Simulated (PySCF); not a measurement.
# C2H8Cl2GeSi: what the fields show

Input

```
{"job": {"kind": "uv", "xc": "PBE0", "basis": "def2-SVPD", "nstates": 8, "ntriplets": 3}, "charge": 0, "multiplicity": 1}
C      1.980139     0.496057     0.533075
Ge     0.941663    -1.019429    -0.180043
Si    -1.172034    -0.507166    -1.047040
C     -1.923223     0.686114     0.265101
Cl    -1.546554     0.020853     1.864423
Cl    -1.145743     2.269428     0.085035
H      2.947350     0.157756     0.896912
H      2.149233     1.240879    -0.240980
H      1.457907     0.977223     1.355271
H      1.788672    -1.675550    -1.246577
H      0.860549    -2.089349     0.877814
H     -1.233762     0.224891    -2.313230
H     -2.107719    -1.633976    -1.101034
H     -2.997154     0.851794     0.229106
```

Run with:

```sh
OMP_NUM_THREADS=1 python probes_run.py task.json out
```

Geometry: GFN2-xTB.

Theory: PySCF, PBE0/def2-SVPD, SCF density, gas phase.

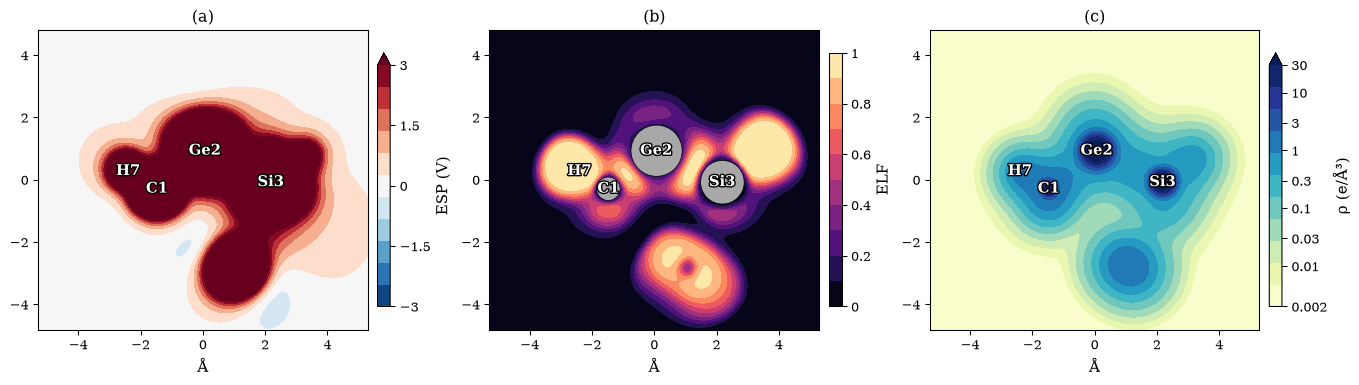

Figure 1. (a) molecular electrostatic potential; (b) electron localisation function; (c) total electron density on the plane of atoms Ge2, C1 and H7. Grey discs cover the atomic cores in the ELF map.

Q: Read the bonding off the picture.

A: The plane passes through C, Ge, Si and H nuclei. C–Ge (1.97 Å): ρ is about 0.85 e/Å³ halfway; the ELF peaks at about 0.90 in the valence shell of C, 0.7 Å from its nucleus, and is about 0.70 at the midpoint. Si–Ge (2.34 Å): the density is about 0.64 e/Å³ at the midpoint; the ELF peaks at about 0.95 between the atoms: a shared electron pair. C–H (1.09 Å): ρ is about 1.9 e/Å³ halfway; the ELF climbs to about 1 towards the hydrogen, as it does in any bond to H: an ordinary covalent bond to hydrogen. The ELF also peaks beside Cl6, away from the bonds: lone-pair regions. In this plane, outside the dense part of the molecule, the potential is most negative (−0.4 V) near Cl6, which lies off the plane.

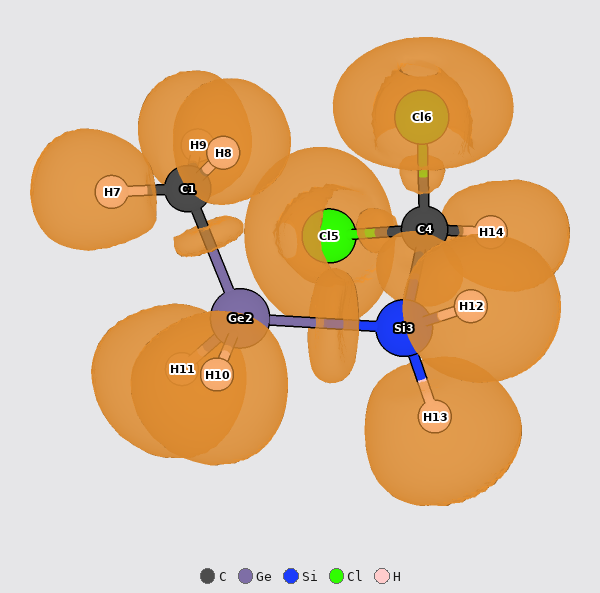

Figure 2. Isosurface of the electron localisation function at 0.8 (orange), seen at a tilt. Core shells and regions of very low density are left out.

Q: Identify the bonds, lone pairs and shells in this picture.

A: At this value the surface marks out two regions between bonded C–Cl atoms (shared pairs), one region between bonded C–Si atoms (shared pairs), one region between bonded Ge–Si atoms (shared pairs), eight regions around hydrogen nuclei, one lobe of the valence shell of C pointing towards Ge (polar bonds) and two rings or bowls of non-bonding electrons around Cl. Along the contacts the grid gives the following. C–Cl (1.77 Å): the ELF peaks at about 0.90 between the atoms: a shared electron pair. C–Si (1.93 Å): the ELF peaks at about 1 between the atoms (a covalent bond).

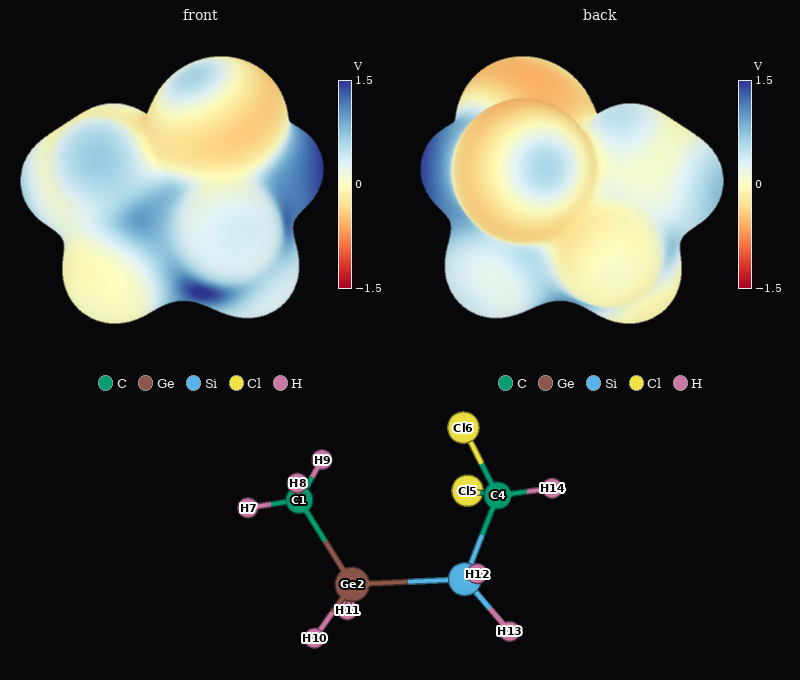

Figure 3. The electrostatic potential painted on the density surface at 0.002 e/bohr³, seen from the front and from behind; the colour scale runs from red (negative) to blue (positive). The bare structure is drawn below in the same view.

Q: Which sites attract a positive test charge, and which a negative one?

A: A positive charge is drawn to the negative regions and a negative charge to the positive ones. The most negative region (about −0.6 V, or −14 kcal/mol for a unit charge) lies over Cl5 and Cl6, the most positive (about +1.5 V, or +35 kcal/mol for a unit charge) over Si3 and H14. Cl5 shows a σ-hole: about +0.6 V, or +14 kcal/mol for a unit charge at the tip opposite its bond, against about −0.3 V, or −7 kcal/mol for a unit charge on its flanks. Cl6 shows a σ-hole: about +0.6 V, or +14 kcal/mol for a unit charge at the tip opposite its bond, against about −0.3 V, or −7 kcal/mol for a unit charge on its flanks.

Q: How polar is the molecule by this calculation?

A: Its dipole moment is 0.99 D.

Time and hardware: the TDDFT PBE0/def2-SVPD run behind this (14 atoms in its input) took 99 s (wall time) on one thread of Arm Neoverse N1, with a peak memory of 0.84 GiB. The host was shared with other jobs.
